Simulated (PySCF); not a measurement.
CH4O2Si: geometry relaxation

CH4O2Si, SMILES O=CO[SiH3], computed with PBE0-D3(BJ)/def2-SVP geometry optimisation from the GFN2-xTB point and Hessian, gas phase (PySCF 2.14.0).

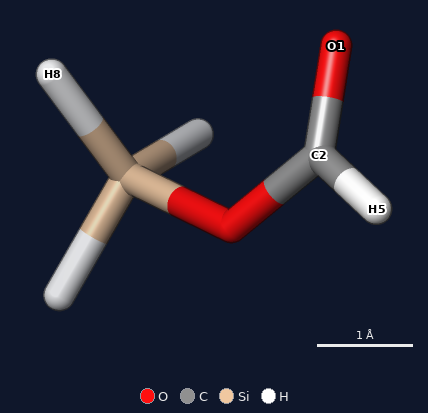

**Figure 1.** The input geometry (stick view, seen at a tilt; atoms are numbered from 1 in the order of the input). Bond lengths as drawn: C–H 1.11 Å, C–O 1.19 to 1.31 Å, H–Si 1.46 Å and O–Si 1.67 Å.

## The input
```
{"job": {"xc": "PBE0", "basis": "def2-SVP", "kind": "refine"}, "charge": 0, "multiplicity": 1}
O      1.453347     1.160599     0.541260
C      1.467993     0.057878     0.084306
O      0.413125    -0.640217    -0.250855
Si    -1.157020    -0.085067    -0.089145
H      2.396097    -0.509416    -0.111133
H     -1.833669    -1.263872    -0.608715
H     -1.316527     1.108254    -0.910976
H     -1.414288     0.181254     1.320692
```

The first line tells a small driver script what to run in PySCF; the rest is the geometry in Å.

Hardware: 1 CPU thread, shared host.

Command:
```bash
OMP_NUM_THREADS=1 python <driver script> task.json out
```

## Output
```
step      E/eV     max force
  0    -13059.21552   1.0703
  1    -13059.31308   0.4713
  2    -13059.32629   0.5615
  3    -13059.32955   0.2884
  4    -13059.33213   0.0398
  5    -13059.33174   0.1168
  6    -13059.33238   0.0159
  7    -13059.33240   0.0081
```

## Trajectory as extended XYZ (Å, eV, eV/Å), 8 frames, from step=0 to step=7
```
8
Properties=species:S:1:pos:R:3:forces:R:3 step=0 energy=-13059.21552
O     1.4533    1.1606    0.5413   -0.1770   0.5310   0.2120
C     1.4680    0.0579    0.0843    0.8070   0.0630   0.0610
O     0.4131   -0.6402   -0.2509    0.5750  -0.8430  -0.3230
Si   -1.1570   -0.0851   -0.0891   -0.1980   0.0900   0.0280
H     2.3961   -0.5094   -0.1111    0.1910  -0.1120  -0.0380
H    -1.8337   -1.2639   -0.6087   -0.6750  -0.2960  -0.1520
H    -1.3165    1.1083   -0.9110   -0.2410   0.4660  -0.3340
H    -1.4143    0.1813    1.3207   -0.2800   0.1010   0.5470
8
Properties=species:S:1:pos:R:3:forces:R:3 step=1 energy=-13059.31308
O     1.4056    1.1635    0.5375   -0.0730   0.1160   0.0460
C     1.4835    0.0571    0.0844    0.3010   0.1530   0.0750
O     0.4507   -0.6859   -0.2666    0.1780  -0.4060  -0.1600
Si   -1.1359   -0.0962   -0.0925   -0.0530  -0.0170  -0.0100
H     2.4378   -0.4755   -0.0943    0.0970  -0.0450  -0.0140
H    -1.9276   -1.2306   -0.6003   -0.2290  -0.1050  -0.0530
H    -1.3024    1.1072   -0.9223   -0.1000   0.2430  -0.1620
H    -1.4027    0.1698    1.3297   -0.1200   0.0610   0.2770
8
Properties=species:S:1:pos:R:3:forces:R:3 step=2 energy=-13059.32629
O     1.3066    1.1501    0.5407    0.0900  -0.5100  -0.2170
C     1.4708    0.0472    0.0809   -0.0350   0.2460   0.1070
O     0.4760   -0.7535   -0.2986    0.2030   0.2090   0.0960
Si   -1.1079   -0.1017   -0.0949   -0.1200  -0.0660  -0.0300
H     2.4658   -0.4279   -0.0789   -0.1450   0.0670   0.0240
H    -1.9850   -1.2020   -0.5855    0.0520   0.0690   0.0280
H    -1.2600    1.1168   -0.9297   -0.0220   0.0040  -0.0280
H    -1.3571    0.1803    1.3414   -0.0240  -0.0190   0.0200
8
Properties=species:S:1:pos:R:3:forces:R:3 step=3 energy=-13059.32955
O     1.3991    1.1688    0.5112   -0.0510   0.2600   0.1140
C     1.5026    0.0573    0.0824   -0.0140  -0.2050  -0.0910
O     0.4768   -0.7132   -0.2647   -0.1110  -0.0010  -0.0080
Si   -1.1261   -0.1017   -0.0910    0.0020   0.0360   0.0160
H     2.4665   -0.4656   -0.0793    0.0520  -0.0290  -0.0100
H    -1.9678   -1.2120   -0.6057    0.0190  -0.0130   0.0020
H    -1.3147    1.1197   -0.9235    0.0490  -0.0490   0.0450
H    -1.4274    0.1561    1.3460    0.0540   0.0030  -0.0690
8
Properties=species:S:1:pos:R:3:forces:R:3 step=4 energy=-13059.33213
O     1.3703    1.1510    0.5522   -0.0060   0.0370   0.0080
C     1.4902    0.0533    0.0850   -0.0050  -0.0050   0.0020
O     0.4731   -0.7149   -0.2881   -0.0120  -0.0360  -0.0120
Si   -1.1243   -0.1000   -0.0960    0.0310   0.0040   0.0000
H     2.4624   -0.4514   -0.0908    0.0180  -0.0100  -0.0030
H    -1.9692   -1.2175   -0.5869   -0.0130  -0.0020  -0.0060
H    -1.3011    1.1113   -0.9386   -0.0070   0.0070   0.0010
H    -1.3923    0.1776    1.3386   -0.0070   0.0030   0.0090
8
Properties=species:S:1:pos:R:3:forces:R:3 step=5 energy=-13059.33174
O     1.3558    1.1700    0.5023    0.0130  -0.1140  -0.0220
C     1.4853    0.0535    0.0793    0.0030   0.0760   0.0170
O     0.4732   -0.7332   -0.2702    0.0350   0.0180   0.0040
Si   -1.1200   -0.1027   -0.0903   -0.0130  -0.0100  -0.0100
H     2.4624   -0.4523   -0.0710   -0.0210   0.0120   0.0020
H    -1.9722   -1.2049   -0.6062    0.0010   0.0060   0.0130
H    -1.2807    1.1221   -0.9150   -0.0080   0.0060  -0.0140
H    -1.3948    0.1570    1.3464   -0.0110   0.0040   0.0110
8
Properties=species:S:1:pos:R:3:forces:R:3 step=6 energy=-13059.33238
O     1.3608    1.1537    0.5417   -0.0030   0.0040  -0.0010
C     1.4879    0.0525    0.0835    0.0100  -0.0120  -0.0030
O     0.4748   -0.7236   -0.2858    0.0040   0.0060   0.0020
Si   -1.1203   -0.1008   -0.0948   -0.0150  -0.0030  -0.0010
H     2.4640   -0.4484   -0.0861   -0.0060   0.0010   0.0010
H    -1.9725   -1.2121   -0.5901    0.0050   0.0040   0.0010
H    -1.2947    1.1138   -0.9335    0.0040   0.0010   0.0000
H    -1.3910    0.1743    1.3405    0.0030  -0.0010   0.0000
8
Properties=species:S:1:pos:R:3:forces:R:3 step=7 energy=-13059.33240
O     1.3618    1.1557    0.5373    0.0020   0.0060   0.0030
C     1.4882    0.0528    0.0831   -0.0060  -0.0020  -0.0010
O     0.4744   -0.7234   -0.2837   -0.0020  -0.0040  -0.0010
Si   -1.1213   -0.1009   -0.0943    0.0080   0.0010   0.0010
H     2.4634   -0.4496   -0.0846    0.0030  -0.0030  -0.0010
H    -1.9717   -1.2119   -0.5919   -0.0030   0.0000  -0.0010
H    -1.2935    1.1148   -0.9318   -0.0010   0.0010   0.0010
H    -1.3922    0.1719    1.3414   -0.0010   0.0010   0.0000
```

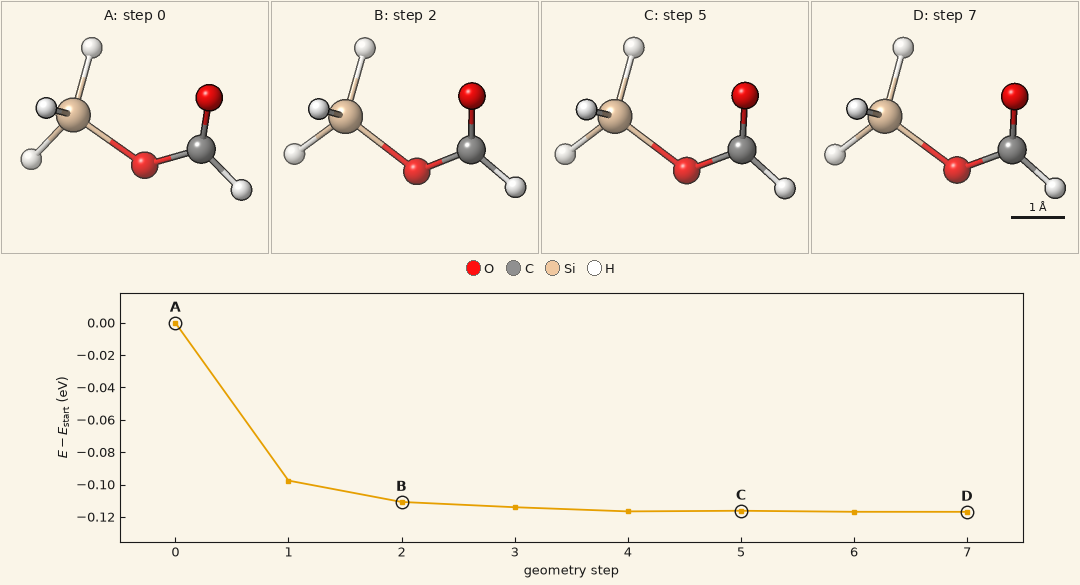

**Figure 2.** Frames of the relaxation (ball-and-stick view, seen at a tilt) above the curves, on which the letters mark them (steps are counted from 0).

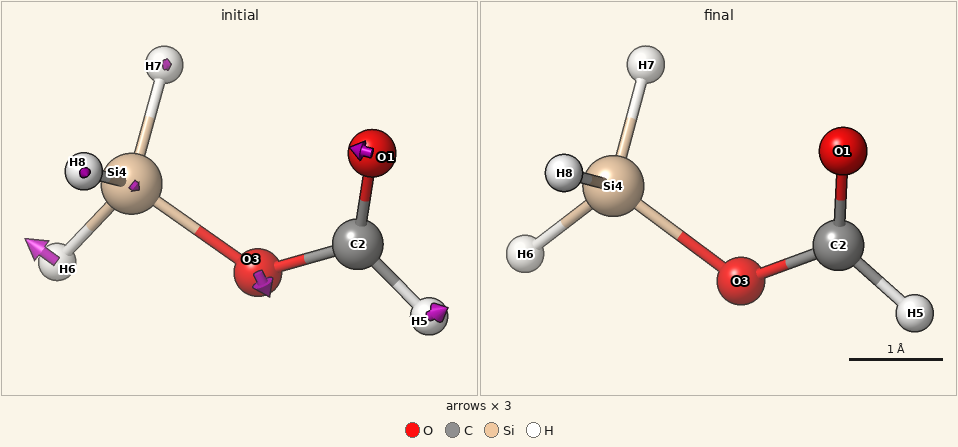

**Figure 3.** Before (left) and after (right) the relaxation, at one scale (ball-and-stick view, seen at a tilt). The pink arrows give the displacements, magnified 3 times. The largest move after the best rigid fit is that of H6, 0.15 Å. By element the largest moves are H 0.15 Å, O 0.11 Å, Si 0.04 Å, C 0.02 Å. Among the contacts that change: O3–Si4 1.673 → 1.723 Å, Si4–H6 1.455 → 1.485 Å, Si4–H7 1.458 → 1.486 Å, C2–O3 1.309 → 1.328 Å. Among the angles that change: C2–O3–Si4 123.7° → 117.7°, O3–Si4–H6 97.6° → 102.9°, H6–Si4–H7 114.3° → 110.9°. Over 7 geometry steps the energy falls by 0.117 eV. The largest force component goes from 0.84 to 0.008 eV/Å. (Atoms are counted from 1 in the order of the input.)

## Key numbers

| quantity | value |
| --- | --- |
| outcome | converged |
| total energy | −479.921618 hartree |
| wall time | 22 s |
| peak memory | 0.41 GiB |

Hardware used: one thread of Arm Neoverse V1. The machine was shared with other jobs.
